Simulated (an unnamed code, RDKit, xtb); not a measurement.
# C3H7BO2Si: ranking a sample of isomers

Which of a sample of isomers of C3H7BO2Si is the most stable in the gas at 298.15 K, and what are its properties? The sample is small against all isomers, and the most stable one of this formula need not be in it.

The funnel: GFN2-xTB relaxations, single points with a density functional, relaxations at PBE0-D3(BJ)/def2-SVP, harmonic vibrations (at GFN2-xTB), and a last energy at a higher level. All values are calculated.

## Step 1: Drawing up candidates

Isomers were taken from a list of plausible structures; this is a sample, not all of them. That gives 9 candidates.

| label | SMILES | spin |
| --- | --- | --- |
| c030 | C=C1COB(O)[SiH2]1 | singlet |
| c034 | BO[Si@H](C#C)OC | singlet |
| c164 | OB(O)C=C=C[SiH3] | singlet |
| c180 | C#C[SiH2]OBOC | singlet |
| c504 | C#C[C@H]([SiH3])B(O)O | singlet |
| c666 | C#CBO[SiH2]OC | singlet |
| c676 | OB(O)C#CC[SiH3] | singlet |
| c815 | CC#C[SiH2]B(O)O | singlet |
| c866 | C#C[Si@H](O)BOC | singlet |

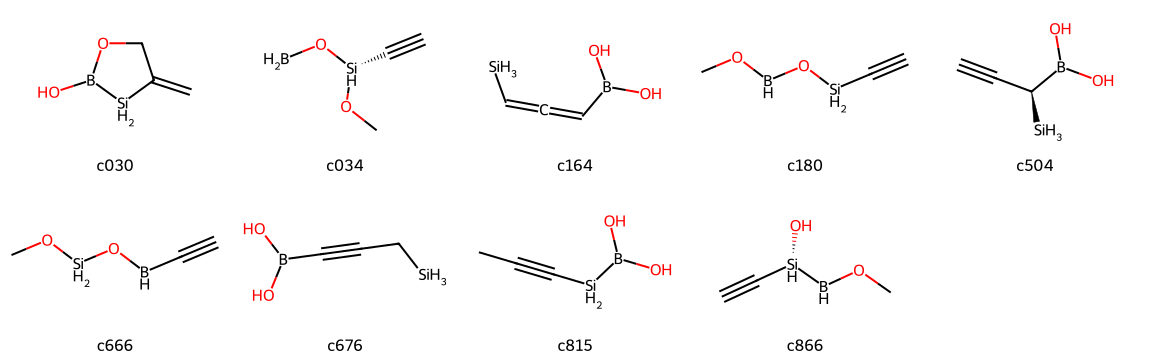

Structural formulas of the candidates.

Candidates are built by distance geometry, with a force field where one applies, in up to four conformers (letters a to d).

## Step 2: Cheap relaxation of all starts

All 25 starts are relaxed the same way. One of them, c030b (taken from a list of plausible isomers, embedded by distance geometry and UFF), in full:

File start.xyz:

```xyz
14
c030b
C     -1.533641     0.737653    -1.227173
C     -0.483809     0.933327    -2.042391
C     -0.020426    -0.169438    -2.966154
B      1.584338     1.496431    -3.287049
O      0.864871     0.446861    -3.935861
O      3.007621     1.354586    -2.942721
Si     0.448392     2.433471    -2.061269
H     -1.831544     1.517749    -0.522175
H     -2.094896    -0.195118    -1.252058
H      0.477754    -0.960337    -2.461405
H     -0.939452    -0.537781    -3.539522
H      3.089048     0.691805    -2.254515
H     -0.241859     3.562593    -2.645505
H      1.125811     2.691909    -0.731390
```

On the command line:

```
$ xtb start.xyz --gfn 2 --opt
```

The program printed, shortened:

```text
* xtb version 6.7.1
[...]
          :  # basis functions                  41          :
[...]
          :  # electrons                        38          :
[...]
          :  Hamiltonian                  GFN2-xTB          :
[...]
          :  net charge                          0          :
          :  unpaired electrons                  0          :
[...]
   *** convergence criteria satisfied after 14 iterations ***
[...]
   *** GEOMETRY OPTIMIZATION CONVERGED AFTER 44 ITERATIONS ***
[...]
   *** convergence criteria satisfied after 3 iterations ***
[...]
         ::                     SUMMARY                     ::
         :::::::::::::::::::::::::::::::::::::::::::::::::::::
         :: total energy             -21.121810796519 Eh    ::
         :: gradient norm              0.000166650581 Eh/a0 ::
         :: HOMO-LUMO gap              3.503608664445 eV    ::
         ::.................................................::
         :: SCC energy               -21.345199949281 Eh    ::
         :: -> isotropic ES            0.076438734358 Eh    ::
         :: -> anisotropic ES          0.002108714536 Eh    ::
         :: -> anisotropic XC          0.003634044610 Eh    ::
         :: -> dispersion             -0.009518318531 Eh    ::
         :: repulsion energy           0.223389152762 Eh    ::
         :: add. restraining           0.000000000000 Eh    ::
         :: total charge              -0.000000000000 e     ::
         :::::::::::::::::::::::::::::::::::::::::::::::::::::
[...]
        19        2.0000           -0.3632457              -9.8844 (HOMO)
        20                         -0.2344904              -6.3808 (LUMO)
[...]
     #   Z          covCN         q      C6AA      α(0)
     1   6          2.845    -0.092    30.312     9.023
     2   6          2.831    -0.132    31.370     9.178
     3   6          3.734     0.075    19.408     6.288
     4   5          2.537     0.358    17.355     7.181
     5   8          1.642    -0.378    20.436     6.102
     6   8          1.593    -0.467    22.238     6.364
     7  14          3.684     0.388   100.071    19.164
     8   1          0.926     0.037     2.487     2.466
     9   1          0.925     0.027     2.625     2.534
    10   1          0.924     0.036     2.506     2.475
    11   1          0.923     0.035     2.522     2.483
    12   1          0.806     0.305     0.707     1.321
    13   1          0.916    -0.095     5.385     3.629
    14   1          0.916    -0.096     5.411     3.638
[...]
     #   Z sym  total        # sym  WBO       # sym  WBO       # sym  WBO
 ---------------------------------------------------------------------------
     1   6      3.992 --     2      1.963     8      0.978     9      0.971
     2   6      3.943 --     1      1.963     3      1.016     7      0.869
     3   6      3.944 --     2      1.016     5      0.976    10      0.960
                            11      0.958
     4   5      3.384 --     6      1.217     5      1.184     7      0.846
     5   8      2.255 --     4      1.184     3      0.976
     6   8      2.169 --     4      1.217    12      0.879
     7  14      3.531 --    13      0.887    14      0.887     2      0.869
                             4      0.846
     8   1      0.999 --     1      0.978
     9   1      0.999 --     1      0.971
    10   1      0.999 --     3      0.960
    11   1      0.999 --     3      0.958
[...]
molecular dipole:
                 x           y           z       tot (Debye)
 q only:        0.050       0.160       0.028
   full:        0.118      -0.596      -0.314       1.739
molecular quadrupole (traceless):
[...]
          | TOTAL ENERGY              -21.121810796519 Eh   |
          | GRADIENT NORM               0.000166650581 Eh/α |
          | HOMO-LUMO GAP               3.503608664445 eV   |
           -------------------------------------------------
[...]
```

## Step 3: What the search left

25 of the 25 relaxations converged; 3 ended on a minimum already found. 22 distinct structures remain:

| label | start | SMILES after | spin | energy (kcal/mol) |
| --- | --- | --- | --- | --- |
| c666c | drawn | C#CBO[SiH2]OC | singlet | 0.0 |
| c666b | drawn | C#CBO[SiH2]OC | singlet | 0.3 |
| c666a | drawn | C#CBO[SiH2]OC | singlet | 0.3 |
| c666d | drawn | C#CBO[SiH2]OC | singlet | 0.6 |
| c180d | drawn | C#C[SiH2]OBOC | singlet | 3.7 |
| c180c | drawn | C#C[SiH2]OBOC | singlet | 4.7 |
| c180a | drawn | C#C[SiH2]OBOC | singlet | 5.9 |
| c180b | drawn | C#C[SiH2]OBOC | singlet | 5.9 |
| c034b | drawn | BO[Si@H](C#C)OC | singlet | 7.6 |
| c034c | drawn | BO[Si@H](C#C)OC | singlet | 7.9 |
| c034d | drawn | BO[Si@H](C#C)OC | singlet | 8.2 |
| c030b | drawn | C=C1COB(O)[SiH2]1 | singlet | 24.4 |
| c030a | drawn | C=C1COB(O)[SiH2]1 | singlet | 29.6 |
| c676a | drawn | OB(O)C#CC[SiH3] | singlet | 35.0 |
| c504b | drawn | C#C[C@H]([SiH3])B(O)O | singlet | 38.0 |
| c164a | drawn | OB(O)C=C=C[SiH3] | singlet | 39.0 |
| c504a | drawn | C#C[C@H]([SiH3])B(O)O | singlet | 40.6 |
| c815a | drawn | CC#C[SiH2]B(O)O | singlet | 41.6 |
| c815b | drawn | CC#C[SiH2]B(O)O | singlet | 42.2 |
| c866b | drawn | C#C[Si@H](O)BOC | singlet | 52.1 |
| c866a | drawn | C#C[Si@H](O)BOC | singlet | 53.2 |
| c866c | drawn | C#C[Si@H](O)BOC | singlet | 54.5 |

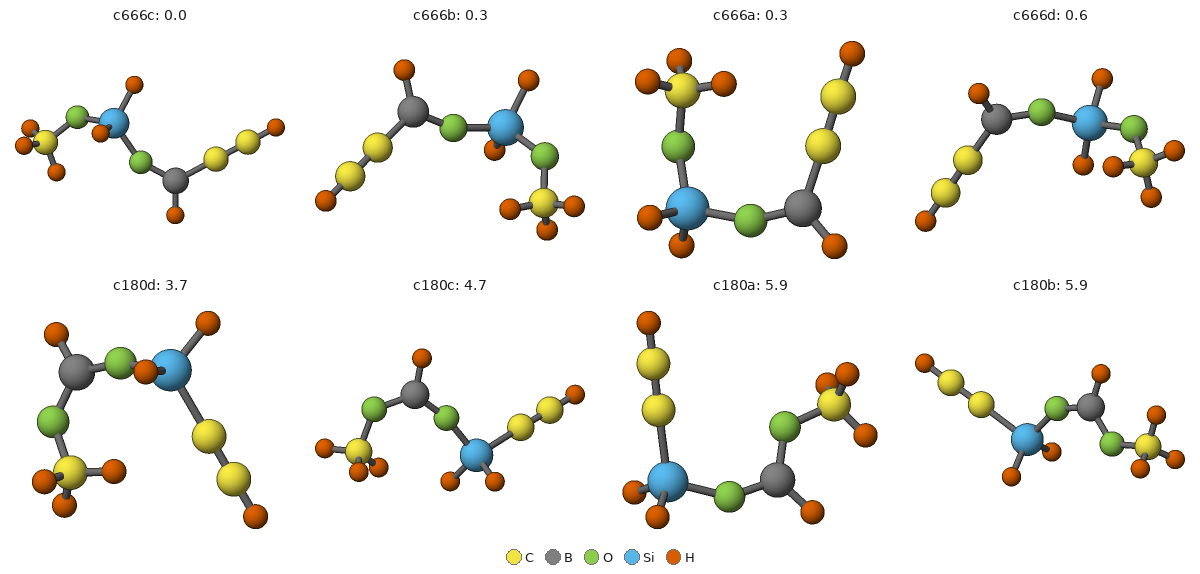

The 8 lowest minima that did not fall apart, with their GFN2-xTB energies in kcal/mol.

## Step 4: Single points on the low minima

A choice of the minima (the low ones first, few conformers of a pattern, up to a cap) and the lowest that fell apart get a single point at r2SCAN-D4/def2-SVP on the tight-binding geometry, and one at HF/STO-3G for comparison. The lowest singlets are also tried as triplets at the same geometry (label ending in t). Within 30 kcal/mol but not screened, among others: c666a, c666d, c180a, c180b, c034d. The first, c666c:

File input.yaml:

```yaml
crystal:
  periodic: [false, false, false]
  atoms:
    - {symbol: C, position_ang: [-3.982453, -0.784373, 0.706159]}
    - {symbol: C, position_ang: [-2.872956, -0.390759, 0.455415]}
    - {symbol: C, position_ang: [2.294966, -1.670093, -1.735329]}
    - {symbol: B, position_ang: [-1.466189, 0.111297, 0.141494]}
    - {symbol: O, position_ang: [-0.445864, -0.716205, 0.000333]}
    - {symbol: O, position_ang: [1.170439, -2.375634, -1.300029]}
    - {symbol: Si, position_ang: [0.217828, -2.192380, -0.009053]}
    - {symbol: H, position_ang: [-4.954840, -1.121238, 0.925690]}
    - {symbol: H, position_ang: [-1.274949, 1.271185, 0.023613]}
    - {symbol: H, position_ang: [0.936349, -2.219545, 1.265111]}
    - {symbol: H, position_ang: [-0.723074, -3.268154, -0.267130]}
    - {symbol: H, position_ang: [2.098628, -0.596163, -1.772202]}
    - {symbol: H, position_ang: [3.140924, -1.850965, -1.066913]}
    - {symbol: H, position_ang: [2.547822, -2.024106, -2.736052]}
basis:
  gaussian:
    orbitals: def2-SVP
hamiltonian:
  xc: {name: r2SCAN}
  dispersion: d4
scf:
  lower_state_search: off
```

On the command line:

```
$ dft run input.yaml --threads 4 --pin off --max-ram 7830MiB --events-out events.jsonl --progress --plain --runs-dir runs
```

The program printed, shortened:

```text
Warning: RAYON_NUM_THREADS=4 ignored (pool sized by the plan → 4); use --threads N
Functional definition: r2SCAN
  name "r2SCAN"
[...]
1516 factors; their error is unknown
[...]
mean field -15860.18349516 eV, -582.8509930287 hartree, gradient 7.5e-6 eV, S^2 0.000000; 0 other end points of the search recorded, 0 dependent functions left out
reference -15860.18350811 eV, -582.8509935045 hartree; 30, 30 occupied and 107, 107 virtual orbitals, 1516 factors
Total energy: -15860.26175451 eV, -582.8538690069 hartree
Checks for a lower state left out: stability, starts, cluster_reference, orbital_swaps, neighbouring_geometries, increment
```

Run time: 1.4 s. Hardware: 4 threads of Arm Neoverse V2, shared host; peak memory 0.17 GiB.

Relative energies in kcal/mol, each column from its lowest structure that stays in one piece:

| label | SMILES | spin | GFN2-xTB | HF/STO-3G | r2SCAN-D4/def2-SVP |
| --- | --- | --- | --- | --- | --- |
| c030b | C=C1COB(O)[SiH2]1 | singlet | 24.4 | 0.0 | 0.0 |
| c030a | C=C1COB(O)[SiH2]1 | singlet | 29.6 | 3.7 | 1.5 |
| c180d | C#C[SiH2]OBOC | singlet | 3.7 | 18.4 | 8.2 |
| c180c | C#C[SiH2]OBOC | singlet | 4.7 | 18.7 | 8.7 |
| c666c | C#CBO[SiH2]OC | singlet | 0.0 | 41.1 | 17.8 |
| c666b | C#CBO[SiH2]OC | singlet | 0.3 | 42.3 | 18.3 |
| c034b | BO[Si@H](C#C)OC | singlet | 7.6 | 42.0 | 22.1 |
| c034c | BO[Si@H](C#C)OC | singlet | 7.9 | 42.3 | 22.5 |
| c030bt | C=C1COB(O)[SiH2]1 | triplet | – | – | 84.5 |
| c180dt | C#C[SiH2]OBOC | triplet | – | – | 123.8 |

Measured from c030b, GFN2-xTB misplaces c666b by 43 kcal/mol against r2SCAN-D4/def2-SVP, so minima dropped on its energies alone could hide the lowest isomer.

## Step 5: Refinement at PBE0-D3(BJ)/def2-SVP

3 candidates are relaxed at PBE0-D3(BJ)/def2-SVP (chosen among the lowest in one piece, one conformer a pattern). The first, c030b:

File input.yaml:

```yaml
crystal:
  periodic: [false, false, false]
  atoms:
    - {symbol: C, position_ang: [-1.806255, 0.775465, -1.348153]}
    - {symbol: C, position_ang: [-0.616617, 0.915449, -1.911402]}
    - {symbol: C, position_ang: [0.005013, -0.197479, -2.721672]}
    - {symbol: B, position_ang: [1.852408, 1.316055, -2.880564]}
    - {symbol: O, position_ang: [1.316174, 0.094187, -3.161877]}
    - {symbol: O, position_ang: [3.102205, 1.587961, -3.305462]}
    - {symbol: Si, position_ang: [0.570898, 2.405000, -1.861894]}
    - {symbol: H, position_ang: [-2.243403, 1.573378, -0.773708]}
    - {symbol: H, position_ang: [-2.393329, -0.128638, -1.433681]}
    - {symbol: H, position_ang: [0.056109, -1.122962, -2.133877]}
    - {symbol: H, position_ang: [-0.602530, -0.400706, -3.613833]}
    - {symbol: H, position_ang: [3.524053, 0.873058, -3.787482]}
    - {symbol: H, position_ang: [-0.112980, 3.551382, -2.481783]}
    - {symbol: H, position_ang: [0.800460, 2.761562, -0.453799]}
basis:
  gaussian: {orbitals: def2-SVP}
hamiltonian: {xc: pbe0, dispersion: d3bj}
scf: {lower_state_search: off}
relax: {f_tol: 0.006}
```

On the command line:

```
$ dft run input.yaml --threads 4 --pin off --max-ram 7830MiB --events-out events.jsonl --progress --plain --runs-dir runs
```

The program printed, shortened:

```text
Warning: RAYON_NUM_THREADS=4 ignored (pool sized by the plan → 4); use --threads N
[...]
Functional definition: PBE0
  name "PBE0"
[...]
1501 factors; integrals over basis functions are off by at most 5.5e-4 eV
[...]
mean field -15853.75783749 eV, -582.6148544648 hartree, gradient 2.3e-6 eV, S^2 0.000000; 0 other end points of the search recorded, 0 dependent functions left out
[...]
reference -15853.75786775 eV, -582.6148555767 hartree; 30, 30 occupied and 107, 107 virtual orbitals, 1501 factors
relax step   1: F+E_penalty+E_count = -15854.06364175 eV  Δ(F+E_penalty+E_count) = +0.000e0 eV  max|allowed force component| = 1.069e0 eV/Å  Δτ_max = 0.0000 Å  (17 SCF iters, accepted)
[...]
relax step   6: F+E_penalty+E_count = -15854.16789088 eV  Δ(F+E_penalty+E_count) = -2.307e-4 eV  max|allowed force component| = 2.091e-2 eV/Å  Δτ_max = 0.0076 Å  (15 SCF iters, accepted)
[...]
Atom 5 at     3.180408     1.521163    -3.120588 Å, force     0.000474     0.000104    -0.000080 eV/Å
Atom 6 at     0.472113     2.446406    -1.945168 Å, force     0.001514     0.001077    -0.000187 eV/Å
Atom 7 at    -2.140338     1.435326    -0.502752 Å, force     0.000315    -0.000004    -0.000317 eV/Å
Atom 8 at    -2.242707    -0.291019    -1.188883 Å, force     0.000402    -0.000039    -0.000020 eV/Å
Atom 9 at    -0.167584    -1.142544    -2.443270 Å, force     0.000473     0.000411     0.000099 eV/Å
Atom 10 at    -0.614322    -0.113813    -3.820385 Å, force     0.000073    -0.000036     0.000118 eV/Å
Atom 11 at     3.580688     0.752668    -3.548631 Å, force     0.000381     0.000064    -0.000044 eV/Å
Atom 12 at    -0.085951     3.540204    -2.803570 Å, force    -0.000176    -0.000251     0.000253 eV/Å
Atom 13 at     0.714419     2.997022    -0.577725 Å, force    -0.000163    -0.000145    -0.000045 eV/Å
Dipole moment:    -0.145404    -0.314400    -0.074519 e Å
Checks for a lower state left out: stability, starts, cluster_reference, orbital_swaps, neighbouring_geometries, increment
```

Wall time 38 s (4 threads of Arm Neoverse V2, shared host); peak memory 0.35 GiB.

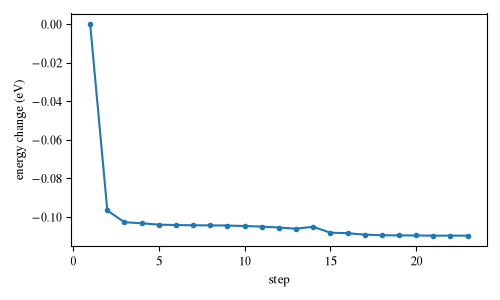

Energy along the run, all evaluated steps.

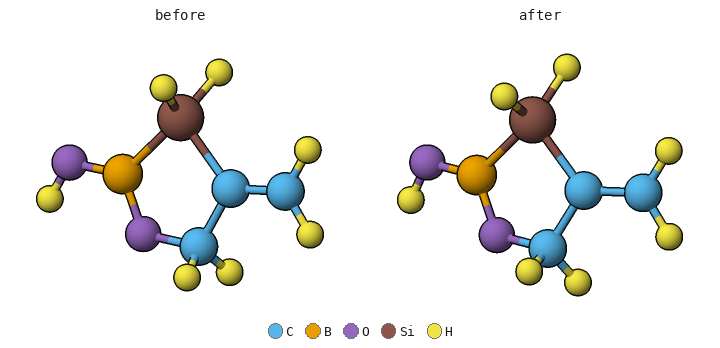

Before and after, at one scale.

After the run. Bond lengths: C1–C2 1.337 Å, C2–C3 1.516 Å, C3–O5 1.420 Å, B4–O5 1.366 Å, B4–O6 1.351 Å, C2–Si7 1.895 Å, B4–Si7 2.020 Å, C1–H8 1.094 Å, C1–H9 1.098 Å, C3–H10 1.103 Å, C3–H11 1.105 Å, O6–H12 0.966 Å, Si7–H13 1.498 Å, Si7–H14 1.494 Å. Some angles: C1–C2–C3 122.1°, C1–C2–Si7 128.8°, C3–C2–Si7 108.9°, C2–C3–O5 112.4°, C3–O5–B4 120.0°, O5–B4–O6 120.0°, O5–B4–Si7 107.9°, O6–B4–Si7 132.2°, C2–Si7–B4 87.5°, C2–C1–H8 121.8°.

## Step 6: After refinement

| label | spin | r2SCAN-D4/def2-SVP (kcal/mol) | PBE0-D3(BJ)/def2-SVP, relaxed (kcal/mol) | time |
| --- | --- | --- | --- | --- |
| c030b | singlet | 0.0 | 0.0 | 38 s |
| c180d | singlet | 8.2 | 9.9 | 99 s |
| c666c | singlet | 17.8 | 20.2 | 25 s |

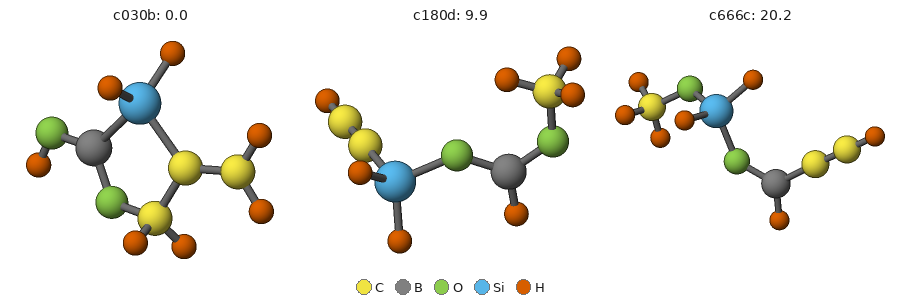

The relaxed structures, with energies at PBE0-D3(BJ)/def2-SVP in kcal/mol.

## Step 7: Harmonic analysis of the finalists

The lowest few in one piece go on as finalists. In this search the thermal terms come from GFN2-xTB at its own nearest minimum. The first, c030b:

File start.xyz:

```xyz
14
c030b
C     -1.723009     0.676174    -1.170771
C     -0.643000     0.915006    -1.921500
C     -0.066620    -0.127027    -2.860490
B      1.880715     1.297061    -2.826203
O      1.307395     0.097087    -3.139251
O      3.180408     1.521163    -3.120588
Si     0.472113     2.446406    -1.945168
H     -2.140338     1.435326    -0.502752
H     -2.242707    -0.291019    -1.188883
H     -0.167584    -1.142544    -2.443270
H     -0.614322    -0.113813    -3.820385
H      3.580688     0.752668    -3.548631
H     -0.085951     3.540204    -2.803570
H      0.714419     2.997022    -0.577725
```

On the command line:

```
$ xtb start.xyz --gfn 2 --ohess tight
```

The program printed, shortened:

```text
* xtb version 6.7.1
[...]
          :  # basis functions                  41          :
[...]
          :  # electrons                        38          :
[...]
          :  Hamiltonian                  GFN2-xTB          :
[...]
          :  net charge                          0          :
          :  unpaired electrons                  0          :
[...]
   *** convergence criteria satisfied after 14 iterations ***
[...]
   *** GEOMETRY OPTIMIZATION CONVERGED AFTER 36 ITERATIONS ***
[...]
   *** convergence criteria satisfied after 3 iterations ***
[...]
         ::                     SUMMARY                     ::
         :::::::::::::::::::::::::::::::::::::::::::::::::::::
         :: total energy             -21.121818781877 Eh    ::
         :: gradient norm              0.000062239148 Eh/a0 ::
         :: HOMO-LUMO gap              3.502702932768 eV    ::
         ::.................................................::
         :: SCC energy               -21.345214083706 Eh    ::
         :: -> isotropic ES            0.076437437308 Eh    ::
         :: -> anisotropic ES          0.002111839841 Eh    ::
         :: -> anisotropic XC          0.003634241379 Eh    ::
         :: -> dispersion             -0.009517956198 Eh    ::
         :: repulsion energy           0.223395301830 Eh    ::
         :: add. restraining           0.000000000000 Eh    ::
         :: total charge              -0.000000000000 e     ::
         :::::::::::::::::::::::::::::::::::::::::::::::::::::
[...]
        19        2.0000           -0.3632242              -9.8838 (HOMO)
        20                         -0.2345022              -6.3811 (LUMO)
[...]
molecular dipole:
                 x           y           z       tot (Debye)
 q only:        0.052       0.158       0.032
   full:        0.119      -0.596      -0.314       1.740
molecular quadrupole (traceless):
[...]
          | TOTAL ENERGY              -21.121818781877 Eh   |
          | TOTAL ENTHALPY            -21.015327485703 Eh   |
          | TOTAL FREE ENERGY         -21.056294181986 Eh   |
          | GRADIENT NORM               0.000062252638 Eh/α |
[...]
```

## Step 8: Thermal terms of the finalists

As xtb prints them, at 298.15 K, with its own treatment of low modes:

| label | SMILES | spin | lowest mode (cm⁻¹) | zero-point (kcal/mol) | G − E (kcal/mol) |
| --- | --- | --- | --- | --- | --- |
| c030b | C=C1COB(O)[SiH2]1 | singlet | 40 | 61.2 | 41.1 |
| c180d | C#C[SiH2]OBOC | singlet | 14 | 58.4 | 35.7 |
| c666c | C#CBO[SiH2]OC | singlet | 23 | 58.6 | 36.2 |

## Step 9: Energies at the top level

Single points at CCSD(T)/def2-SVP + MP2/def2-TZVPP - MP2/def2-SVP on the refined geometries decide the order.

c030b, CCSD(T)/def2-SVP:

File input.yaml:

```yaml
crystal:
  periodic: [false, false, false]
  atoms:
    - {symbol: C, position_ang: [-1.723009, 0.676174, -1.170771]}
    - {symbol: C, position_ang: [-0.643000, 0.915006, -1.921500]}
    - {symbol: C, position_ang: [-0.066620, -0.127027, -2.860490]}
    - {symbol: B, position_ang: [1.880715, 1.297061, -2.826203]}
    - {symbol: O, position_ang: [1.307395, 0.097087, -3.139251]}
    - {symbol: O, position_ang: [3.180408, 1.521163, -3.120588]}
    - {symbol: Si, position_ang: [0.472113, 2.446406, -1.945168]}
    - {symbol: H, position_ang: [-2.140338, 1.435326, -0.502752]}
    - {symbol: H, position_ang: [-2.242707, -0.291019, -1.188883]}
    - {symbol: H, position_ang: [-0.167584, -1.142544, -2.443270]}
    - {symbol: H, position_ang: [-0.614322, -0.113813, -3.820385]}
    - {symbol: H, position_ang: [3.580688, 0.752668, -3.548631]}
    - {symbol: H, position_ang: [-0.085951, 3.540204, -2.803570]}
    - {symbol: H, position_ang: [0.714419, 2.997022, -0.577725]}
basis:
  gaussian: {orbitals: def2-SVP}
magnetization: {spin_polarized: false, initial_magnetization: 0}
correlation: {method: ccsd_t, frozen_orbitals: {H: 0, O: 1, Si: 5, B: 1, C: 1}}
```

On the command line:

```
$ dft run input.yaml --threads 4 --pin off --max-ram 7830MiB --events-out events.jsonl --progress --plain --runs-dir runs
```

The program printed, shortened:

```text
Warning: RAYON_NUM_THREADS=4 ignored (pool sized by the plan → 4); use --threads N
Functional definition: HF
  name "HF"
[...]
1365 factors; integrals over basis functions are off by at most 1.3e-3 eV
[...]
mean field -15803.73058891 eV, -580.7763869891 hartree, gradient 6.3e-7 eV, S^2 0.000000; 0 other end points of the search recorded, 0 dependent functions left out; unrestricted orbitals would lower it
11 core orbitals not correlated: weight in the atoms' cores, before any rotation towards them, 1.000 or more for the frozen orbitals, at most 0.000 for the correlated occupied ones
reference -15803.73058891 eV, -580.7763869891 hartree; 19, 19 occupied and 107, 107 virtual orbitals, 1365 factors
second order -25.52426849 eV of doubles, -0.00000000 eV of singles
cycle   1  -26.25906426 eV  change   -7.3e-1 eV  update   1.3e-1
[...]
cycle   9  -27.16170704 eV  change   -1.2e-5 eV  update   3.2e-5
perturbative correction -0.88756657 eV, -0.0326174698 hartree
Total energy: -15831.77986252 eV, -581.8071787819 hartree
```

Wall time 17 s (4 threads of Arm Neoverse V2, shared host); peak memory 1 GiB.

(Part 1 of 2 ends here.)
